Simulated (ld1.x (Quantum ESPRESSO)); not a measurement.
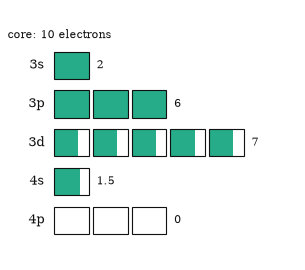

The valence shells of the reference configuration: a box for each of the 2l + 1 orbitals, shaded by the share of the shell that is filled, with the electron count at the right.

# Pseudopotential generation for Co (part 1 of 2)

System: cobalt (Co, Z = 27), core [Ne], reference valence 3s2 3p6 3d7 4s1.5 4p0 (an ion of charge +0.5), valence charge 17.
Method: TM potential, PBEsol, scalar-relativistic, made with ld1.x (Quantum ESPRESSO) 7.5.

### Input
```
 &input
   title='Co', zed=27., rel=1, dft='PBESOL', iswitch=3,
   config='[Ar] 3d7 4s1.5 4p0',
   nld=3, rlderiv=1.65, eminld=-10.0, emaxld=5.0, deld=0.04
 /
 &inputp
   pseudotype=2, tm=.true., lloc=0,
   nlcc=.true., new_core_ps=.true., rcore=0.70,
   file_pseudopw='Co.UPF', file_wfcaegen='ae.wfc', file_wfcncgen='nc.wfc', file_beta='beta', file_chi='chi'
 /
3
3P  2  1   6.00   0.00  1.05  1.05  0.0
3D  3  2   7.00   0.00  1.50  1.50  0.0
3S  1  0   2.00   0.00  1.00  1.00  0.0
 &test
   configts(1)='3s2 3p6 3d7 4s1.5 4p0'
 /
```

### Input of the test run
```
 &input
   title='Co', zed=27., rel=1, dft='PBESOL', iswitch=2,
   config='[Ar] 3d7 4s1.5 4p0'
 /
 &test
   file_pseudo='Co.UPF', nconf=8,
   configts(1)='3s2 3p6 3d7 4s1.5 4p0',
   configts(2)='3s2 3p6 3d7 4s2 4p0',
   configts(3)='3s2 3p6 3d7 4s1 4p0',
   configts(4)='3s2 3p6 3d7 4s0 4p0',
   configts(5)='3s2 3p6 3d5 4s0 4p0',
   configts(6)='3s2 3p6 3d8 4s0 4p0',
   configts(7)='3s2 3p6 3d7 4s1 4p1',
   configts(8)='3s1 3p6 3d7 4s2 4p0'
 /
```

Hardware: 1 CPU thread, shared host.

Command:
```bash
ld1.x < Co.in > Co.out
```

### Output
```
     Program LD1 v.7.5
     --------------------------- All-electron run ----------------------------

     Co
     scalar relativistic calculation

     atomic number is 27.00
     dft =PBESOL   lsd =0 sic =0 latt =0  beta=0.20 tr2=1.0E-14
     Exchange-correlation= PBESOL
                           (   1   4  10   8   0   0   0)
     mesh =1193 r(mesh) =  99.89935 a.u. xmin = -7.00 dx = 0.01250
     1 Ry =  13.60569312 eV, c = 137.03599908

     n l     nl                  e(Ry)          e(Ha)          e(eV)
     1 0     1S 1( 2.00)      -557.8392      -278.9196     -7589.7888
     2 0     2S 1( 2.00)       -66.3123       -33.1562      -902.2251
     2 1     2P 1( 6.00)       -56.8594       -28.4297      -773.6115
     3 0     3S 1( 2.00)        -7.8169        -3.9085      -106.3546
     3 1     3P 1( 6.00)        -5.1254        -2.5627       -69.7346
     3 2     3D 1( 7.00)        -0.9130        -0.4565       -12.4223
     4 0     4S 1( 1.50)        -0.6621        -0.3310        -9.0077
     4 1     4P 1( 0.00)        -0.3071        -0.1535        -4.1777

     final scf error:  7.6E-15 reached in  27 iterations

     Etot =   -2783.539942 Ry,   -1391.769971 Ha,  -37871.990247 eV

     Ekin =    2819.178528 Ry,    1409.589264 Ha,   38356.877918 eV
     Encl =   -6663.040394 Ry,   -3331.520197 Ha,  -90655.282865 eV
     Eh   =    1176.220959 Ry,     588.110479 Ha,   16003.301409 eV
     Exc  =    -115.899035 Ry,     -57.949518 Ha,   -1576.886710 eV

     normalization and overlap integrals

     s(1S/1S) =  1.000000  <r> =   0.0562  <r2> =    0.0043  r(max) =   0.0366
     s(2S/2S) =  1.000000  <r> =   0.2557  <r2> =    0.0772  r(max) =   0.2131
     s(2P/2P) =  1.000000  <r> =   0.2251  <r2> =    0.0622  r(max) =   0.1723
     s(3S/3S) =  1.000000  <r> =   0.7745  <r2> =    0.6931  r(max) =   0.6648
     s(3P/3P) =  1.000000  <r> =   0.8168  <r2> =    0.7881  r(max) =   0.6816
     s(3D/3D) =  1.000000  <r> =   1.0600  <r2> =    1.5075  r(max) =   0.6648
     s(4S/4S) =  1.000000  <r> =   2.7319  <r2> =    8.6177  r(max) =   2.2629
     s(4P/4P) =  1.000000  <r> =   3.6873  <r2> =   15.9738  r(max) =   2.9422

     ------------------------ End of All-electron run ------------------------

     --------------------- Generating NC pseudopotential ---------------------

      Generating local pot.: lloc=0, matching radius rcloc =   1.0000

      Computing core charge for nlcc:

       r > 0.71 : true rho core
      Core charge pseudized with two Bessel functions
      Integrated core pseudo-charge :   2.23

      Wfc   3P  rcut= 1.056  Using Troullier-Martins method

      Wfc   3D  rcut= 1.498  Using Troullier-Martins method

     ------------------- End of pseudopotential generation -------------------

     --------------------------- All-electron run ----------------------------

     Co
     scalar relativistic calculation

     atomic number is 27.00
     dft =PBESOL   lsd =0 sic =0 latt =0  beta=0.20 tr2=1.0E-14
     Exchange-correlation= PBESOL
                           (   1   4  10   8   0   0   0)
     mesh =1193 r(mesh) =  99.89935 a.u. xmin = -7.00 dx = 0.01250
     1 Ry =  13.60569312 eV, c = 137.03599908

     n l     nl                  e(Ry)          e(Ha)          e(eV)
     1 0     1S 1( 2.00)      -557.8392      -278.9196     -7589.7888
     2 0     2S 1( 2.00)       -66.3123       -33.1562      -902.2251
     2 1     2P 1( 6.00)       -56.8594       -28.4297      -773.6115
     3 0     3S 1( 2.00)        -7.8169        -3.9085      -106.3546
     3 1     3P 1( 6.00)        -5.1254        -2.5627       -69.7346
     3 2     3D 1( 7.00)        -0.9130        -0.4565       -12.4223
     4 0     4S 1( 1.50)        -0.6621        -0.3310        -9.0077
     4 1     4P 1( 0.00)        -0.3071        -0.1535        -4.1777

     final scf error:  7.6E-15 reached in  27 iterations

     Etot =   -2783.539942 Ry,   -1391.769971 Ha,  -37871.990247 eV

     Ekin =    2819.178528 Ry,    1409.589264 Ha,   38356.877918 eV
     Encl =   -6663.040394 Ry,   -3331.520197 Ha,  -90655.282865 eV
     Eh   =    1176.220959 Ry,     588.110479 Ha,   16003.301409 eV
     Exc  =    -115.899035 Ry,     -57.949518 Ha,   -1576.886710 eV

     normalization and overlap integrals

     s(1S/1S) =  1.000000  <r> =   0.0562  <r2> =    0.0043  r(max) =   0.0366
     s(2S/2S) =  1.000000  <r> =   0.2557  <r2> =    0.0772  r(max) =   0.2131
     s(2P/2P) =  1.000000  <r> =   0.2251  <r2> =    0.0622  r(max) =   0.1723
     s(3S/3S) =  1.000000  <r> =   0.7745  <r2> =    0.6931  r(max) =   0.6648
     s(3P/3P) =  1.000000  <r> =   0.8168  <r2> =    0.7881  r(max) =   0.6816
     s(3D/3D) =  1.000000  <r> =   1.0600  <r2> =    1.5075  r(max) =   0.6648
     s(4S/4S) =  1.000000  <r> =   2.7319  <r2> =    8.6177  r(max) =   2.2629
     s(4P/4P) =  1.000000  <r> =   3.6873  <r2> =   15.9738  r(max) =   2.9422

     ------------------------ End of All-electron run ------------------------

     Computing logarithmic derivative in   1.64532
     Computing logarithmic derivative in   1.64532
     Computing the partial wave expansion
       no projector for channel:   0
     R is outside the sphere for l=    1 j= 0.00
     R is outside the sphere for l=    2 j= 0.00

     ---------------------- Testing the pseudopotential ----------------------

     Co
     scalar relativistic calculation

     atomic number is 27.00   valence charge is 17.00
     dft =PBESOL   lsd =0 sic =0 latt =0  beta=0.20 tr2=1.0E-14
     mesh =1193 r(mesh) =  99.89935 xmin = -7.00 dx = 0.01250

     n l     nl             e AE (Ry)        e PS (Ry)    De AE-PS (Ry)
     1 0     3S   1( 2.00)       -7.81692       -7.81697        0.00005
     2 1     3P   1( 6.00)       -5.12540       -5.12544        0.00005
     3 2     3D   1( 7.00)       -0.91302       -0.91302        0.00000
     2 0     4S   1( 1.50)       -0.66205       -0.68351        0.02146  !
     3 1     4P   1( 0.00)       -0.30705       -0.31036        0.00331

     eps = 4.2E-15  iter = 18

     Etot =   -2783.539942 Ry,   -1391.769971 Ha,  -37871.990247 eV
     Etotps =  -288.929930 Ry,    -144.464965 Ha,   -3931.091966 eV

     Ekin =     145.560523 Ry,      72.780262 Ha,    1980.451811 eV
     Encl =    -599.942912 Ry,    -299.971456 Ha,   -8162.639149 eV
     Ehrt =     241.455805 Ry,     120.727903 Ha,    3285.173586 eV
     Ecxc =     -31.667980 Ry,     -15.833990 Ha,    -430.864813 eV
     (Ecc =      -1.818924 Ry,      -0.909462 Ha,     -24.747716 eV)
     Epseu=     -44.335367 Ry,     -22.167684 Ha,    -603.213400 eV

     ---------------------- End of pseudopotential test ----------------------
```

### Output of the test run (extracts)
```
     ---------------------- Testing the pseudopotential ----------------------

     Co
     scalar relativistic calculation

     atomic number is 27.00   valence charge is 17.00
     dft =PBESOL   lsd =0 sic =0 latt =0  beta=0.20 tr2=1.0E-14
     mesh =1193 r(mesh) =  99.89935 xmin = -7.00 dx = 0.01250

     n l     nl             e AE (Ry)        e PS (Ry)    De AE-PS (Ry)
     1 0     3S   1( 2.00)       -7.81692       -7.81697        0.00005
     2 1     3P   1( 6.00)       -5.12540       -5.12544        0.00005
     3 2     3D   1( 7.00)       -0.91302       -0.91302        0.00000
     2 0     4S   1( 1.50)       -0.66205       -0.68351        0.02146  !
     3 1     4P   1( 0.00)       -0.30705       -0.31036        0.00331

     eps = 1.8E-15  iter = 18

     Etot =   -2783.539942 Ry,   -1391.769971 Ha,  -37871.990248 eV
     Etotps =  -288.929931 Ry,    -144.464965 Ha,   -3931.091971 eV

     Ekin =     145.560523 Ry,      72.780261 Ha,    1980.451806 eV
     Encl =    -599.942912 Ry,    -299.971456 Ha,   -8162.639145 eV
     Ehrt =     241.455805 Ry,     120.727902 Ha,    3285.173583 eV
     Ecxc =     -31.667980 Ry,     -15.833990 Ha,    -430.864813 eV
     (Ecc =      -1.818924 Ry,      -0.909462 Ha,     -24.747716 eV)
     Epseu=     -44.335367 Ry,     -22.167684 Ha,    -603.213402 eV

     ---------------------- End of pseudopotential test ----------------------

     ---------------------- Testing the pseudopotential ----------------------

     Co
     scalar relativistic calculation

     atomic number is 27.00   valence charge is 17.00
     dft =PBESOL   lsd =0 sic =0 latt =0  beta=0.20 tr2=1.0E-14
     mesh =1193 r(mesh) =  99.89935 xmin = -7.00 dx = 0.01250

     n l     nl             e AE (Ry)        e PS (Ry)    De AE-PS (Ry)
     1 0     3S   1( 2.00)       -7.50696       -7.49506       -0.01190  !
     2 1     3P   1( 6.00)       -4.81492       -4.80333       -0.01159  !
     3 2     3D   1( 7.00)       -0.60486       -0.59335       -0.01151  !
     2 0     4S   1( 2.00)       -0.40343       -0.40979        0.00636  !
     3 1     4P   1( 0.00)       -0.09167       -0.08314       -0.00853  !

     eps = 6.6E-15  iter = 17

     Etot =   -2783.805460 Ry,   -1391.902730 Ha,  -37875.602796 eV
     Etotps =  -289.202270 Ry,    -144.601135 Ha,   -3934.797331 eV
     dEtot_ae =      -0.265517 Ry
     dEtot_ps =      -0.272339 Ry,   Delta E=       0.006822 Ry

     Ekin =     145.341587 Ry,      72.670794 Ha,    1977.473035 eV
     Encl =    -605.283548 Ry,    -302.641774 Ha,   -8235.302202 eV
     Ehrt =     246.789952 Ry,     123.394976 Ha,    3357.748355 eV
     Ecxc =     -31.893285 Ry,     -15.946642 Ha,    -433.930246 eV
     (Ecc =      -1.818924 Ry,      -0.909462 Ha,     -24.747716 eV)
     Epseu=     -44.156977 Ry,     -22.078488 Ha,    -600.786273 eV

     ---------------------- End of pseudopotential test ----------------------

     ---------------------- Testing the pseudopotential ----------------------

     Co
     scalar relativistic calculation

     atomic number is 27.00   valence charge is 17.00
     dft =PBESOL   lsd =0 sic =0 latt =0  beta=0.20 tr2=1.0E-14
     mesh =1193 r(mesh) =  99.89935 xmin = -7.00 dx = 0.01250

     n l     nl             e AE (Ry)        e PS (Ry)    De AE-PS (Ry)
     1 0     3S   1( 2.00)       -8.15564       -8.16958        0.01394  !
     2 1     3P   1( 6.00)       -5.46461       -5.47812        0.01351  !
     3 2     3D   1( 7.00)       -1.24860       -1.26196        0.01336  !
     2 0     4S   1( 1.00)       -0.93769       -0.97834        0.04066  !
     3 1     4P   1( 0.00)       -0.54515       -0.56592        0.02077  !

     eps = 8.5E-15  iter = 12

     Etot =   -2783.140642 Ry,   -1391.570321 Ha,  -37866.557492 eV
     Etotps =  -288.515246 Ry,    -144.257623 Ha,   -3925.449901 eV
     dEtot_ae =       0.399300 Ry
     dEtot_ps =       0.414684 Ry,   Delta E=      -0.015384 Ry

     Ekin =     145.792959 Ry,      72.896480 Ha,    1983.614261 eV
     Encl =    -594.102227 Ry,    -297.051114 Ha,   -8083.172585 eV
     Ehrt =     235.781529 Ry,     117.890764 Ha,    3207.971127 eV
     Ecxc =     -31.423958 Ry,     -15.711979 Ha,    -427.544733 eV
     (Ecc =      -1.818924 Ry,      -0.909462 Ha,     -24.747716 eV)
     Epseu=     -44.563549 Ry,     -22.281774 Ha,    -606.317971 eV

     ---------------------- End of pseudopotential test ----------------------

     ---------------------- Testing the pseudopotential ----------------------

     Co
     scalar relativistic calculation

     atomic number is 27.00   valence charge is 17.00
     dft =PBESOL   lsd =0 sic =0 latt =0  beta=0.20 tr2=1.0E-14
     mesh =1193 r(mesh) =  99.89935 xmin = -7.00 dx = 0.01250

     n l     nl             e AE (Ry)        e PS (Ry)    De AE-PS (Ry)
     1 0     3S   1( 2.00)       -8.90546       -8.95134        0.04588  !
     2 1     3P   1( 6.00)       -6.21507       -6.25938        0.04431  !
     3 2     3D   1( 7.00)       -1.98701       -2.03160        0.04459  !
     2 0     4S   1( 0.00)       -1.52376       -1.61511        0.09135  !
     3 1     4P   1( 0.00)       -1.06215       -1.13428        0.07213  !

     eps = 7.0E-15  iter = 14

     Etot =   -2781.913433 Ry,   -1390.956717 Ha,  -37849.860468 eV
     Etotps =  -287.222975 Ry,    -143.611487 Ha,   -3907.867651 eV
     dEtot_ae =       1.626509 Ry
     dEtot_ps =       1.706956 Ry,   Delta E=      -0.080447 Ry

     Ekin =     146.270569 Ry,      73.135284 Ha,    1990.112471 eV
     Encl =    -581.172785 Ry,    -290.586392 Ha,   -7907.258558 eV
     Ehrt =     223.749528 Ry,     111.874764 Ha,    3044.267417 eV
     Ecxc =     -30.905877 Ry,     -15.452938 Ha,    -420.495874 eV
     (Ecc =      -1.818924 Ry,      -0.909462 Ha,     -24.747716 eV)
     Epseu=     -45.164410 Ry,     -22.582205 Ha,    -614.493107 eV

     ---------------------- End of pseudopotential test ----------------------

     ---------------------- Testing the pseudopotential ----------------------

     Co
     scalar relativistic calculation

     atomic number is 27.00   valence charge is 17.00
     dft =PBESOL   lsd =0 sic =0 latt =0  beta=0.20 tr2=1.0E-14
     mesh =1193 r(mesh) =  99.89935 xmin = -7.00 dx = 0.01250

     n l     nl             e AE (Ry)        e PS (Ry)    De AE-PS (Ry)
     1 0     3S   1( 2.00)      -11.93040      -11.97434        0.04394  !
     2 1     3P   1( 6.00)       -9.20118       -9.24478        0.04360  !
     3 2     3D   1( 5.00)       -4.84475       -4.86618        0.02144  !
     2 0     4S   1( 0.00)       -3.30232       -3.45819        0.15587  !
     3 1     4P   1( 0.00)       -2.65753       -2.77708        0.11955  !

     eps = 3.1E-15  iter =  9

     Etot =   -2775.213964 Ry,   -1387.606982 Ha,  -37758.709539 eV
     Etotps =  -280.445201 Ry,    -140.222600 Ha,   -3815.651341 eV
     dEtot_ae =       8.325979 Ry
     dEtot_ps =       8.484730 Ry,   Delta E=      -0.158751 Ry

     Ekin =     134.303405 Ry,      67.151703 Ha,    1827.290916 eV
     Encl =    -526.577000 Ry,    -263.288500 Ha,   -7164.445071 eV
     Ehrt =     182.043570 Ry,      91.021785 Ha,    2476.828947 eV
     Ecxc =     -27.967623 Ry,     -13.983811 Ha,    -380.518891 eV
     (Ecc =      -1.818924 Ry,      -0.909462 Ha,     -24.747716 eV)
     Epseu=     -42.247553 Ry,     -21.123777 Ha,    -574.807242 eV

     ---------------------- End of pseudopotential test ----------------------
```

(Continued in part 2.) Outcome of the run: generated; the pseudo-atom misses its reference levels by up to 0.29 eV (4s, which has no pseudo-wave of its own).

The calculation behind this took 1.5 s on one thread (processor not recorded).
